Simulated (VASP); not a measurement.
# Electron bands of 1T-PtS₂ monolayer, by element

1T-PtS₂ monolayer; a = 3.524 Å in the plane. Calculated in VASP with the r²SCAN functional (a plane-wave cutoff of 350 eV and 12 × 12 × 1 k-points). The size of the dots shows how much of each state lies on each element, as shares of the weight projected on atoms.

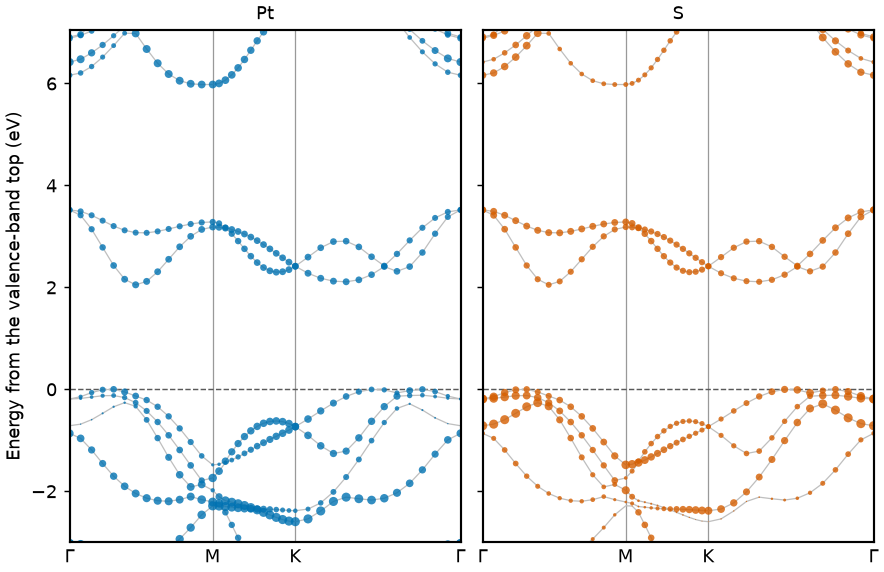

At the valence-band top, between Γ and M (about 31 % of the way from Γ), 52 % of the weight lies on Pt and 48 % on S. At the conduction-band bottom, between Γ and M (about 46 % of the way from Γ), 58 % of the weight lies on Pt and 42 % on S. Along this path the valence-band top lies between Γ and M (about 31 % of the way from Γ) and the conduction-band bottom between Γ and M (about 46 % of the way from Γ). The gap between them is 2.05 eV and indirect; the smallest vertical gap is 2.18 eV, between Γ and M (about 46 % of the way from Γ). Another maximum, between Γ and K (about 23 % of the way from Γ), lies only 1 meV lower. Spin–orbit coupling is left out.

The run (VASP, SCF and bands, r2SCAN+rVV10, PtS2, 3 atoms, k-mesh 12×12×1, cutoff 350 eV) took 65 s on 4 MPI ranks of Intel Xeon Platinum 8259CL at 2.50GHz (Skylake/Cascade Lake), shared host.
